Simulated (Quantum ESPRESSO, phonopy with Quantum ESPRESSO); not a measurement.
# Grüneisen parameters and expansion of ZrB2 (P6/mmm), part 5 of 7

Wanted: mode Grüneisen parameters of ZrB2 and a free-energy fit over volumes.

Quantum ESPRESSO 7.5; DFT PBEsol, scalar-relativistic, plane waves, GBRV ultrasoft pseudopotentials.

So far. Step 3 (Relaxation): After the last step pw.x solved the final cell once more on a basis chosen for it, which moves the energy without moving the atoms. Step 4 (Ground state at this cell): On a basis chosen for the relaxed cell the pressure is -0.0083 GPa, small enough for phonons.

### 7. Phonons, V/V0 1

This step: DFT PBEsol, scalar-relativistic, plane waves, GBRV ultrasoft pseudopotentials (phonopy with Quantum ESPRESSO 4.10.0 / 7.5).

The job ended after 13 min (8 threads of Arm Neoverse V1, shared host; 82 min of CPU time).

Numbers from this step:

```yaml
point_group: 6/mmm
highest_frequency: 792.6 cm⁻¹
debye_temperature_from_the_second_moment: 988 K
lowest_frequency_on_the_path: 0 cm⁻¹
zero_point_energy: 0.2744 eV/cell
```

Phonopy, no LO-TO term. Phonon branches along the path, in cm⁻¹:

```tsv
point	branch 1	branch 2	branch 3	branch 4	branch 5	branch 6	branch 7	branch 8	branch 9
Γ	0	0	0	461	461	482	559	785	785
M	234	239	296	519	537	546	712	713	732
K	250	273	273	544	544	619	681	682	734
Γ	0	0	0	461	461	482	559	785	785
A	216	216	244	415	415	504	625	793	793
L	231	256	268	516	548	602	682	723	739
H	232	268	268	576	576	612	674	674	735
A	216	216	244	415	415	504	625	793	793
jump to L	231	256	268	516	548	602	682	723	739
M	234	239	296	519	537	546	712	713	732
jump to H	232	268	268	576	576	612	674	674	735
K	250	273	273	544	544	619	681	681	734
```

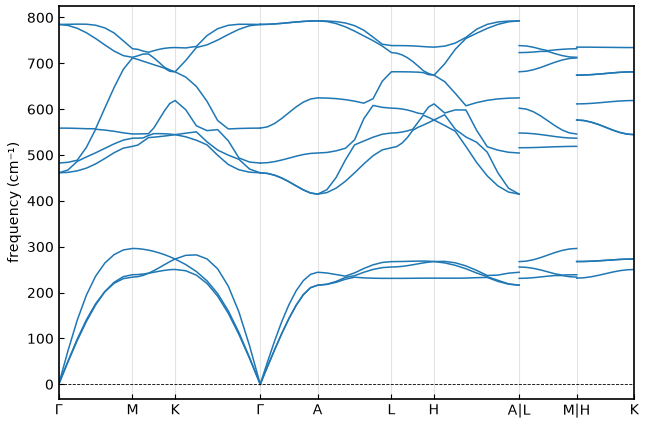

Phonon branches along the path.

Harmonic. Thermo, by row:

```tsv
T (K)	F_vib (meV/atom)	S (J/mol-atom/K)	C_V (J/mol-atom/K)
0	91.46	0	0
50	91.44	0.155	0.614
100	91.07	1.506	3.844
150	89.73	3.734	7.385
200	87.14	6.329	10.76
250	83.15	9.048	13.62
300	77.76	11.74	15.89
350	71	14.33	17.64
400	62.94	16.77	18.97
450	53.64	19.07	20
500	43.2	21.22	20.79
550	31.67	23.23	21.42
600	19.14	25.12	21.92
650	5.66	26.89	22.33
700	-8.71	28.56	22.66
750	-23.92	30.13	22.93
800	-39.93	31.62	23.16
850	-56.68	33.03	23.35
900	-74.14	34.37	23.51
950	-92.29	35.64	23.65
1000	-111.1	36.86	23.77
```

The modes has structure finer than the step of the table below, so its rows give means over 50 cm⁻¹, whole bins alone (the curve runs from -10 to 826 cm⁻¹). Peaks (cm⁻¹: height): B 547.5: 0.033, 736.9: 0.0343; Zr 231.9: 0.0506.

Phonopy on the run's constants, 21x21x17 mesh, Gaussian sigma 6.0 cm⁻¹. Table of modes by wavenumber; means over each step; values in 1/cm⁻¹/cell:

```tsv
wavenumber (cm⁻¹)	B	Zr
50	4.6e-5	2.1e-4
100	1.7e-4	9.0e-4
150	3.8e-4	0.00287
200	6.7e-4	0.0129
250	4.6e-4	0.0356
300	5.3e-5	0.00581
350	0	0
400	2.6e-4	5.6e-6
450	0.00522	4.0e-4
500	0.0179	8.1e-4
550	0.0285	3.5e-4
600	0.0164	6.4e-5
650	0.00669	3.4e-5
700	0.00883	3.6e-5
750	0.0256	7.4e-5
800	0.00873	7.1e-6
```

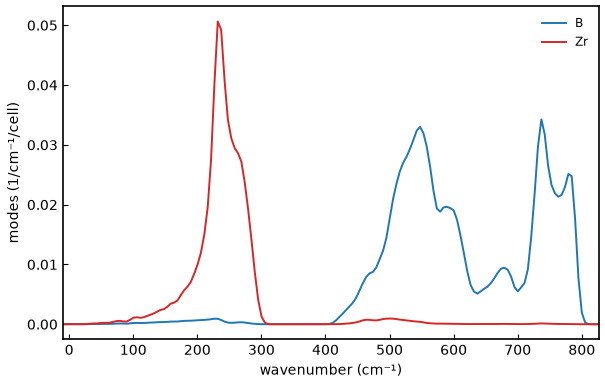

Modes against wavenumber.

No LO-TO term. Modes at Γ, with each element's share of the kinetic energy:

```tsv
mode	frequency (cm⁻¹)	symmetry	Zr %	B %
1	0.0	-	81	19
2	0.0	-	81	19
3	0.0	-	81	19
4	461.2	E1u	19	81
5	461.2	E1u	19	81
6	482.5	A2u	19	81
7	558.7	B1g	0	100
8	784.8	E2g	0	100
9	784.8	E2g	0	100
```

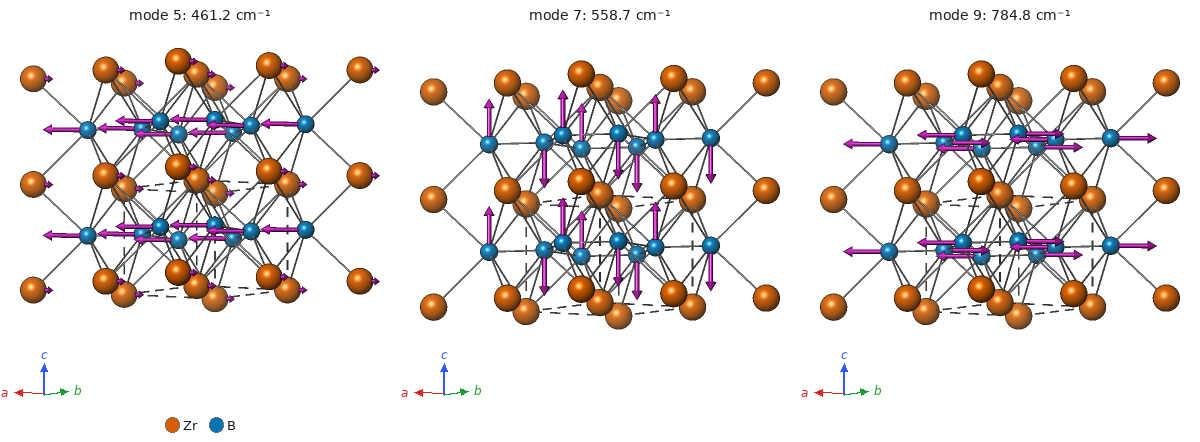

Displacement patterns of modes 5, 7 and 9 at Γ; arrows are exaggerated. 2×2×2 cells are drawn. Some periodic images of atoms are drawn too.

No mode is imaginary beyond numerical noise along the path.

The time given is that of the 2 pw.x runs on displaced cells behind this step.

### 8. Relaxing at fixed volume, V/V0 1.015

The volume is fixed at the new value while shape and atoms relax, so that only the volume differs between members of the series.

This step: DFT PBEsol, scalar-relativistic, plane waves, GBRV ultrasoft pseudopotentials (Quantum ESPRESSO 7.5).

System of this step: ZrB2. It takes space group P6/mmm (No. 191, hexagonal). The conventional cell has a = 3.171 Å, b = 3.171 Å, c = 3.522 Å, α = 90.00°, β = 90.00°, γ = 120.00°. Zr has 12 B at 2.54 Å nearest. Nearest to B lie 3 B at 1.83 Å and 6 Zr at 2.54 Å. Farther neighbours are not listed.

File relax.in:

```
&control
   calculation = 'vc-relax'
   prefix = 'x'
   outdir = './tmp'
   pseudo_dir = './pseudo'
   tprnfor = .true.
   tstress = .true.
   forc_conv_thr = 2.0d-05
   etot_conv_thr = 1.0d-07
   nstep = 40
/
&system
   ibrav = 0
   nat = 3
   ntyp = 2
   ecutwfc = 40.0
   ecutrho = 240.0
   occupations = 'smearing'
   smearing = 'mv'
   degauss = 0.02
/
&electrons
   conv_thr = 1.0d-11
   mixing_beta = 0.7
   electron_maxstep = 100
/
&ions
/
&cell
   press_conv_thr = 0.1
   cell_dofree = 'shape'
/
ATOMIC_SPECIES
 Zr     91.2240  Zr.upf
 B      10.8100  B.upf
CELL_PARAMETERS angstrom
     3.171294232    0.000000000    0.000000000
    -1.585647116    2.746421368    0.000000000
     0.000000000    0.000000000    3.522459612
ATOMIC_POSITIONS crystal
 Zr     0.000000000   0.000000000   0.000000000
 B      0.333333333   0.666666667   0.500000000
 B      0.666666667   0.333333333   0.500000000
K_POINTS automatic
 16 16 10 0 0 0
```

Started as:

```bash
OMP_NUM_THREADS=1 mpirun -n 8 pw.x -nk 8 -in relax.in > relax.out
```

What it wrote:

```text
[banner, memory and clock lines left out]
Program PWSCF v.7.5

     Message from routine setup:
     using ibrav=0 with symmetry is DISCOURAGED, use correct ibrav instead

     G-vector sticks info

     bravais-lattice index     =            0
     lattice parameter (alat)  =       5.9929  a.u.
     unit-cell volume          =     207.0362 (a.u.)^3
     number of atoms/cell      =            3
     number of atomic types    =            2
[...]
Total force =     0.000000     Total SCF correction =     0.000000

     Computing stress (Cartesian axis) and pressure

     negative rho (up, down):  5.980E-02 0.000E+00
          total   stress  (Ry/bohr**3)                   (kbar)     P=      -36.17
[...]
-0.00000000  -0.00024589   0.00000000           -0.00      -36.17        0.00
  -0.00000000  -0.00000000  -0.00024586           -0.00       -0.00      -36.17

     XML data file, charge density, pseudopotentials, collected wavefunctions
[key lines of the parts left out:]
!    total energy              =    -112.08442154 Ry
the Fermi energy is    15.8299 ev
convergence has been achieved in  13 iterations
```

Elapsed: 18 s, on 8 MPI ranks; 2.3 min of CPU time.

Little changed from the start: no atom moved by 0.005 Å and no cell edge by 0.1 %.

After the last step pw.x solved the final cell once more on a basis chosen for it, which moves the energy without moving the atoms.

### 9. Self-consistent run, V/V0 1.015

A tight ground state at this cell gives the energy of this member; its pressure is the stress at this cutoff, which can carry an offset from the finite basis.

File scf.in:

```
&control
   calculation = 'scf'
   prefix = 'x'
   outdir = './tmp'
   pseudo_dir = './pseudo'
   tprnfor = .true.
   tstress = .true.
/
&system
   ibrav = 0
   nat = 3
   ntyp = 2
   ecutwfc = 40.0
   ecutrho = 240.0
   occupations = 'smearing'
   smearing = 'mv'
   degauss = 0.02
/
&electrons
   conv_thr = 1.0d-12
   mixing_beta = 0.7
   electron_maxstep = 100
/
ATOMIC_SPECIES
 Zr     91.2240  Zr.upf
 B      10.8100  B.upf
CELL_PARAMETERS angstrom
     3.170410641    0.000000000    0.000000000
    -1.585205320    2.745656155    0.000000000
     0.000000000    0.000000000    3.524423300
ATOMIC_POSITIONS crystal
 Zr     0.000000000   0.000000000   0.000000000
 B      0.333333333   0.666666667   0.500000000
 B      0.666666667   0.333333333   0.500000000
K_POINTS automatic
 16 16 10 0 0 0
```

Started as:

```bash
OMP_NUM_THREADS=1 mpirun -n 8 pw.x -nk 8 -in scf.in > scf.out
```

What it wrote:

```text
[banner, memory and clock lines left out]
Program PWSCF v.7.5

     Message from routine setup:
     using ibrav=0 with symmetry is DISCOURAGED, use correct ibrav instead

     G-vector sticks info

     bravais-lattice index     =            0
     lattice parameter (alat)  =       5.9912  a.u.
     unit-cell volume          =     207.0362 (a.u.)^3
     number of atoms/cell      =            3
     number of atomic types    =            2
[...]
Computing stress (Cartesian axis) and pressure

     negative rho (up, down):  5.980E-02 0.000E+00
          total   stress  (Ry/bohr**3)                   (kbar)     P=      -36.17
  -0.00024589   0.00000000   0.00000000          -36.17        0.00        0.00
   0.00000000  -0.00024589   0.00000000            0.00      -36.17        0.00
   0.00000000   0.00000000  -0.00024586            0.00        0.00      -36.17

     XML data file, charge density, pseudopotentials, collected wavefunctions
[key lines of the parts left out:]
!    total energy              =    -112.08442155 Ry
the Fermi energy is    15.8299 ev
convergence has been achieved in  10 iterations
```

The job ended after 5.4 s (8 MPI ranks).

The run ends at a pressure of -3.62 GPa.

### 10. Forces on a displaced cell

One atom (for the harmonic constants) or a pair of atoms (for the cubic ones) is moved by a few hundredths of an ångström; the forces on all atoms give a column of force constants. The threshold is tight because the forces are small.

System of this step: ZrB2. It takes space group Cm (No. 8, monoclinic). Conventional cell: a = 6.341 Å, b = 10.983 Å, c = 7.049 Å, α = 90.00°, β = 90.00°, γ = 90.00°. Nearest to Zr lie 12 B at 2.52 to 2.56 Å. Zr has 12 B at 2.54 Å nearest. Nearest to Zr lie 12 B at 2.54 Å. Zr has 12 B at 2.54 Å nearest. Farther neighbours are not listed.

File disp-00001.in:

```
&control
   calculation = 'scf'
   prefix = 'x'
   outdir = './tmp'
   pseudo_dir = './pseudo'
   tprnfor = .true.
   disk_io = 'none'
/
&system
   ibrav = 0
   nat = 24
   ntyp = 2
   ecutwfc = 40.0
   ecutrho = 240.0
   occupations = 'smearing'
   smearing = 'mv'
   degauss = 0.02
/
&electrons
   conv_thr = 1.0d-11
   mixing_beta = 0.7
   electron_maxstep = 100
/
ATOMIC_SPECIES
 Zr     91.2240  Zr.upf
 B      10.8100  B.upf
CELL_PARAMETERS angstrom
     6.340821281    0.000000000    0.000000000
    -3.170410640    5.491312311    0.000000000
     0.000000000    0.000000000    7.048846600
ATOMIC_POSITIONS crystal
 Zr     0.002109448   0.000000000   0.002109448
 Zr     0.500000000   0.000000000   0.000000000
 Zr     0.000000000   0.500000000   0.000000000
 Zr     0.500000000   0.500000000   0.000000000
 Zr     0.000000000   0.000000000   0.500000000
 Zr     0.500000000   0.000000000   0.500000000
 Zr     0.000000000   0.500000000   0.500000000
 Zr     0.500000000   0.500000000   0.500000000
 B      0.166666667   0.333333333   0.250000000
 B      0.666666667   0.333333333   0.250000000
 B      0.166666667   0.833333333   0.250000000
 B      0.666666667   0.833333333   0.250000000
 B      0.166666667   0.333333333   0.750000000
 B      0.666666667   0.333333333   0.750000000
 B      0.166666667   0.833333333   0.750000000
 B      0.666666667   0.833333333   0.750000000
 B      0.333333333   0.166666667   0.250000000
 B      0.833333333   0.166666667   0.250000000
 B      0.333333333   0.666666667   0.250000000
 B      0.833333333   0.666666667   0.250000000
 B      0.333333333   0.166666667   0.750000000
 B      0.833333333   0.166666667   0.750000000
 B      0.333333333   0.666666667   0.750000000
 B      0.833333333   0.666666667   0.750000000
K_POINTS automatic
 6 6 5 0 0 0
```

Started as:

```bash
OMP_NUM_THREADS=1 mpirun -n 4 pw.x -nk 4 -in disp-00001.in > disp-00001.out
```

What it wrote:

```text
[banner, memory and clock lines left out]
Program PWSCF v.7.5

     Message from routine setup:
     using ibrav=0 with symmetry is DISCOURAGED, use correct ibrav instead

     G-vector sticks info

     bravais-lattice index     =            0
     lattice parameter (alat)  =      11.9824  a.u.
     unit-cell volume          =    1656.2898 (a.u.)^3
     number of atoms/cell      =           24
     number of atomic types    =            2
[...]
atom    2 type  1   force =     0.00209167   -0.00000000    0.00036590
     atom    3 type  1   force =     0.00075833   -0.00076945    0.00036615
[...]
atom   23 type  2   force =     0.00033520   -0.00000099    0.00001340
     atom   24 type  2   force =     0.00012532    0.00052378    0.00066336

     Total force =     0.015975     Total SCF correction =     0.000006
     Message from routine punch:
     Nothing written, as per user request (disk_io='none')
[key lines of the parts left out:]
!    total energy              =    -896.67571818 Ry
the Fermi energy is    15.8922 ev
convergence has been achieved in  16 iterations
```

Run time: 7.7 min. Hardware: 4 MPI ranks; 31 min of CPU time.

### 11. Lattice dynamics at this volume, V/V0 1.015

This step: DFT PBEsol, scalar-relativistic, plane waves, GBRV ultrasoft pseudopotentials (phonopy with Quantum ESPRESSO 4.10.0 / 7.5).

Wall time 13 min (8 threads).

Phonopy, no LO-TO term. Phonon branches along the path, in cm⁻¹:

```tsv
point	branch 1	branch 2	branch 3	branch 4	branch 5	branch 6	branch 7	branch 8	branch 9
Γ	0	0	0	452	452	469	549	768	768
M	229	233	290	512	526	536	694	696	721
K	244	268	268	534	534	612	668	668	716
Γ	0	0	0	452	452	469	549	768	768
A	211	211	238	406	406	493	616	776	776
L	225	251	263	509	537	593	666	713	720
H	226	263	263	566	566	605	661	661	716
A	211	211	238	406	406	493	616	776	776
jump to L	225	251	263	509	537	593	666	713	720
M	229	233	290	512	526	536	694	696	721
jump to H	226	263	263	566	566	605	661	661	716
K	244	268	268	534	534	612	668	668	716
```

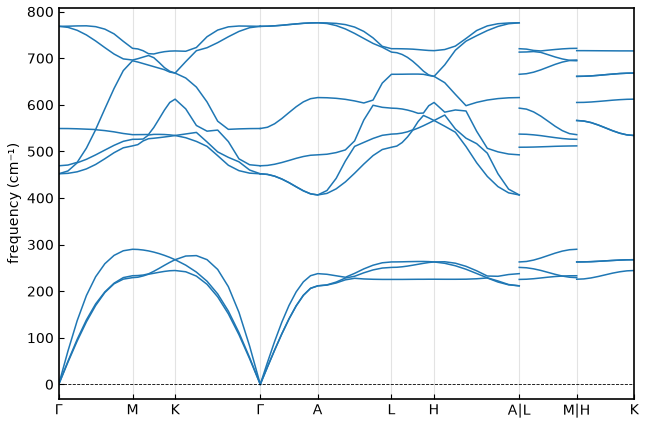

Phonon branches along the path.

No mode is imaginary beyond numerical noise along the path. The highest zone-centre mode (no LO–TO term) moved by -2.1 % for a volume change of +1.5 %.

The time given is that of the 2 pw.x runs on displaced cells behind this step.

### 12. A cell at another volume, V/V0 0.985

The volume is fixed at the new value while shape and atoms relax, so that only the volume differs between members of the series.

This step: DFT PBEsol, scalar-relativistic, plane waves, GBRV ultrasoft pseudopotentials (Quantum ESPRESSO 7.5).

System of this step: ZrB2. It takes space group P6/mmm (No. 191, hexagonal). The conventional cell has a = 3.140 Å, b = 3.140 Å, c = 3.487 Å, α = 90.00°, β = 90.00°, γ = 120.00°. Zr has 12 B at 2.52 Å nearest. Nearest to B lie 3 B at 1.81 Å and 6 Zr at 2.52 Å. Farther neighbours are not listed.

relax.in: that of step 8 with these lines changed.

```diff
@@ -36,5 +36,5 @@
 CELL_PARAMETERS angstrom
-     3.171294232    0.000000000    0.000000000
-    -1.585647116    2.746421368    0.000000000
-     0.000000000    0.000000000    3.522459612
+     3.139736972    0.000000000    0.000000000
+    -1.569868486    2.719091980    0.000000000
+     0.000000000    0.000000000    3.487407938
 ATOMIC_POSITIONS crystal
```

Started as:

```bash
OMP_NUM_THREADS=1 mpirun -n 8 pw.x -nk 8 -in relax.in > relax.out
```

What it wrote:

```text
[banner, memory and clock lines left out]
Program PWSCF v.7.5

     Message from routine setup:
     using ibrav=0 with symmetry is DISCOURAGED, use correct ibrav instead

     G-vector sticks info

     bravais-lattice index     =            0
     lattice parameter (alat)  =       5.9332  a.u.
     unit-cell volume          =     200.9169 (a.u.)^3
     number of atoms/cell      =            3
     number of atomic types    =            2
[...]
Total force =     0.000000     Total SCF correction =     0.000000

     Computing stress (Cartesian axis) and pressure

     negative rho (up, down):  5.999E-02 0.000E+00
          total   stress  (Ry/bohr**3)                   (kbar)     P=       38.77
[...]
-0.00000000   0.00026354  -0.00000000           -0.00       38.77       -0.00
   0.00000000  -0.00000000   0.00026351            0.00       -0.00       38.76

     XML data file, charge density, pseudopotentials, collected wavefunctions
[key lines of the parts left out:]
!    total energy              =    -112.08439286 Ry
the Fermi energy is    16.3286 ev
convergence has been achieved in  13 iterations
```

Wall time 19 s (8 MPI ranks).

Little changed from the start: no atom moved by 0.005 Å and no cell edge by 0.1 %.

After the last step pw.x solved the final cell once more on a basis chosen for it, which moves the energy without moving the atoms.

### 13. Ground state at this cell, V/V0 0.985

A tight ground state at this cell gives the energy of this member; its pressure is the stress at this cutoff, which can carry an offset from the finite basis.

scf.in: that of step 9 with these lines changed.

```diff
@@ -27,5 +27,5 @@
 CELL_PARAMETERS angstrom
-     3.170410641    0.000000000    0.000000000
-    -1.585205320    2.745656155    0.000000000
-     0.000000000    0.000000000    3.524423300
+     3.140677520    0.000000000    0.000000000
+    -1.570338760    2.719906518    0.000000000
+     0.000000000    0.000000000    3.485319483
 ATOMIC_POSITIONS crystal
```

Started as:

```bash
OMP_NUM_THREADS=1 mpirun -n 8 pw.x -nk 8 -in scf.in > scf.out
```

What it wrote:

```text
[banner, memory and clock lines left out]
Program PWSCF v.7.5

     Message from routine setup:
     using ibrav=0 with symmetry is DISCOURAGED, use correct ibrav instead

     G-vector sticks info

     bravais-lattice index     =            0
     lattice parameter (alat)  =       5.9350  a.u.
     unit-cell volume          =     200.9169 (a.u.)^3
     number of atoms/cell      =            3
     number of atomic types    =            2
[...]
Computing stress (Cartesian axis) and pressure

     negative rho (up, down):  5.999E-02 0.000E+00
          total   stress  (Ry/bohr**3)                   (kbar)     P=       38.77
   0.00026354   0.00000000  -0.00000000           38.77        0.00       -0.00
   0.00000000   0.00026354   0.00000000            0.00       38.77        0.00
   0.00000000   0.00000000   0.00026352            0.00        0.00       38.76

     XML data file, charge density, pseudopotentials, collected wavefunctions
[key lines of the parts left out:]
!    total energy              =    -112.08439285 Ry
the Fermi energy is    16.3286 ev
convergence has been achieved in  11 iterations
```

Run time: 6 s. Hardware: 8 MPI ranks.

The run ends at a pressure of 3.88 GPa.

### 14. A displaced supercell

One atom (for the harmonic constants) or a pair of atoms (for the cubic ones) is moved by a few hundredths of an ångström; the forces on all atoms give a column of force constants. The threshold is tight because the forces are small.

System of this step: ZrB2. It takes space group Cm (No. 8, monoclinic). Conventional cell: a = 6.281 Å, b = 10.880 Å, c = 6.971 Å, α = 90.00°, β = 90.00°, γ = 90.00°. Nearest to Zr lie 12 B at 2.50 to 2.53 Å. Nearest to Zr lie 12 B at 2.51 Å. Zr has 12 B at 2.51 Å nearest. Zr has 12 B at 2.51 Å nearest. Farther neighbours are not listed.

disp-00001.in: that of step 10 with these lines changed.

```diff
@@ -27,7 +27,7 @@
 CELL_PARAMETERS angstrom
-     6.340821281    0.000000000    0.000000000
-    -3.170410640    5.491312311    0.000000000
-     0.000000000    0.000000000    7.048846600
+     6.281355041    0.000000000    0.000000000
+    -3.140677520    5.439813035    0.000000000
+     0.000000000    0.000000000    6.970638966
 ATOMIC_POSITIONS crystal
- Zr     0.002109448   0.000000000   0.002109448
+ Zr     0.002131459   0.000000000   0.002131459
  Zr     0.500000000   0.000000000   0.000000000
```

Started as:

```bash
OMP_NUM_THREADS=1 mpirun -n 4 pw.x -nk 4 -in disp-00001.in > disp-00001.out
```

What it wrote:

```text
[banner, memory and clock lines left out]
Program PWSCF v.7.5

     Message from routine setup:
     using ibrav=0 with symmetry is DISCOURAGED, use correct ibrav instead

     G-vector sticks info

     bravais-lattice index     =            0
     lattice parameter (alat)  =      11.8700  a.u.
     unit-cell volume          =    1607.3354 (a.u.)^3
     number of atoms/cell      =           24
     number of atomic types    =            2
[...]
atom    2 type  1   force =     0.00230341   -0.00000000    0.00038876
     atom    3 type  1   force =     0.00081528   -0.00085876    0.00038882
[...]
atom   23 type  2   force =     0.00034789   -0.00000128    0.00001971
     atom   24 type  2   force =     0.00013015    0.00060464    0.00074089

     Total force =     0.017607     Total SCF correction =     0.000007
     Message from routine punch:
     Nothing written, as per user request (disk_io='none')
[key lines of the parts left out:]
!    total energy              =    -896.67535620 Ry
the Fermi energy is    16.3942 ev
convergence has been achieved in  17 iterations
```

Wall time 7.5 min (4 MPI ranks); 30 min of CPU time.

### 15. Phonons, V/V0 0.985

This step: DFT PBEsol, scalar-relativistic, plane waves, GBRV ultrasoft pseudopotentials (phonopy with Quantum ESPRESSO 4.10.0 / 7.5).

The job ended after 12 min (8 threads; 78 min of CPU time).

Phonopy, no LO-TO term. The phonon branches at the labelled points (cm⁻¹):

```tsv
point	branch 1	branch 2	branch 3	branch 4	branch 5	branch 6	branch 7	branch 8	branch 9
Γ	0	0	0	471	471	496	568	802	802
M	238	245	303	526	548	556	728	732	743
K	257	279	279	555	555	626	695	695	753
Γ	0	0	0	471	471	496	568	802	802
A	221	221	251	423	423	516	634	810	810
L	237	261	272	523	559	612	698	734	757
H	238	273	273	587	587	618	688	688	755
A	221	221	251	423	423	516	634	810	810
jump to L	237	261	272	523	559	612	698	734	757
M	238	245	303	526	548	556	728	732	743
jump to H	238	273	273	587	587	618	688	688	755
K	257	279	279	555	555	626	695	695	753
```

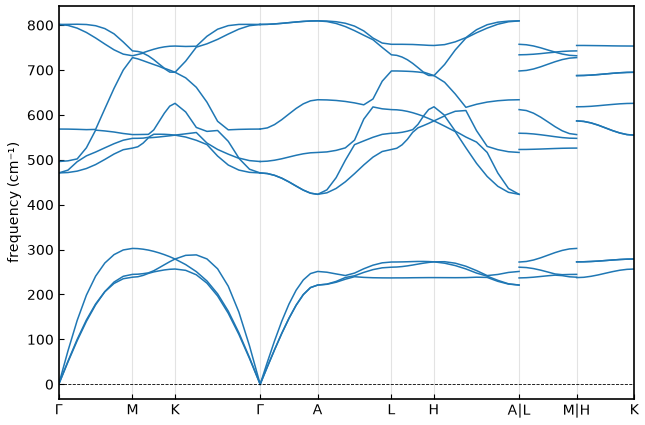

Phonon branches along the path.

No mode is imaginary beyond numerical noise along the path. The highest zone-centre mode (no LO–TO term) moved by +2.1 % for a volume change of -1.5 %.

The time given is that of the 2 pw.x runs on displaced cells behind this step.

(Part 5 of 7 ends here.)

[Logs are printed without paths, hosts, clocks, repeated set-up lines and the standing remarks that a program may print on its own settings, such as how far it seeks lower states.]

[Hosts, paths, dates, database ids (printed as entryN), source tags and the programs' standing remarks are cut or masked in the printed files.]

[A step with changed settings may run another functional than the one named; its input shows which.]

[Of the runs on displaced cells, only some may be shown.]
